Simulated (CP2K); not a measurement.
Consider malononitrile at its PBE geometry (Å).

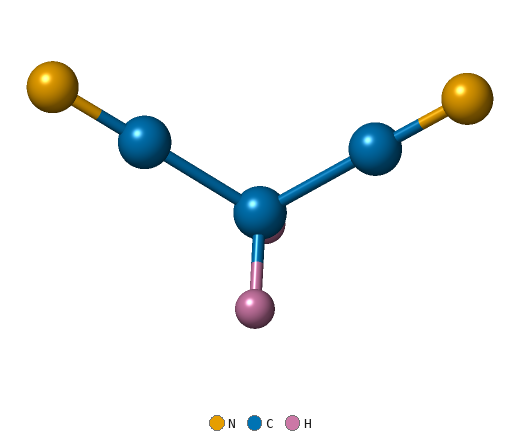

The molecule (nitrogen orange, carbon blue, hydrogen pink).

```xyz
7

N    -2.1855    0.9943   -0.0185
C    -1.2153    0.3553   -0.0124
C    -0.0001   -0.4620    0.0073
C     1.2168    0.3533   -0.0051
N     2.1868    0.9928   -0.0161
H    -0.0068   -1.0966    0.9074
H     0.0041   -1.1370   -0.8626
```

Method: CP2K XAS_TDP, all-electron GAPW, PBEh(45%), aug-cc-pVDZ, TDA, GW2X-corrected core level, no relativity.

**Question.** Predict the bright core excitations at the C K edge.

Leading lines: C2 289.22 eV and C3 292.09 eV. The leading line of an atom is its first one with 35 % of the strongest within 2.5 eV of its lowest line over the strength cut. Core ionisation energies at this level: C2 294.81 and C3 295.68 eV.

The first six lines of each atom with a strength over 0.0015:

| atom | energy (eV) | states | strength, one atom | above the computed threshold |
| --- | --- | --- | --- | --- |
| C2 (bonded to C and N), 2 alike | 289.22 | 1 | 0.0517 |  |
|  | 289.33 | 1 | 0.0539 |  |
|  | 291.99 | 1 | 0.0029 |  |
|  | 292.59 | 1 | 0.0099 |  |
|  | 294.03 | 1 | 0.0030 |  |
|  | 295.13 | 1 | 0.0047 | yes |
| C3 (bonded to 2 C and 2 H) | 292.03 | 1 | 0.0082 |  |
|  | 292.09 | 1 | 0.0116 |  |
|  | 292.96 | 1 | 0.0164 |  |
|  | 294.05 | 1 | 0.0176 |  |
|  | 294.32 | 1 | 0.0299 |  |
|  | 294.60 | 1 | 0.0185 |  |

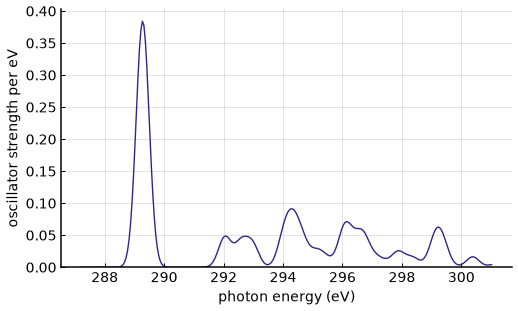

All atoms added, broadened by 0.5 eV.

Lines are vertical, at one geometry, with no vibrational structure. GW2X ionisation energies and lines can be off by 1 to 2 eV either way, and a good line position may hide errors that cancel. These values hold no scalar relativity, about 0.1 eV for C 1s. Rydberg lines, and the discretised continuum above threshold, depend on the basis and the box.

Run time: 16 s on 2 threads of Arm Neoverse V1, shared host (CP2K, core-level spectrum, PBEh(45%), all-electron, C3H2N2, 7 atoms, basis aug-cc-pVDZ).

[Banner, clock and machine lines of the logs are left out without a mark of their own.]

[Logs are printed without paths, hosts, clocks, repeated set-up lines and the standing remarks that a program may print on its own settings, such as how far it seeks lower states.]

[Hosts, paths, dates, database ids (printed as entryN), source tags and the programs' standing remarks are cut or masked in the printed files.]
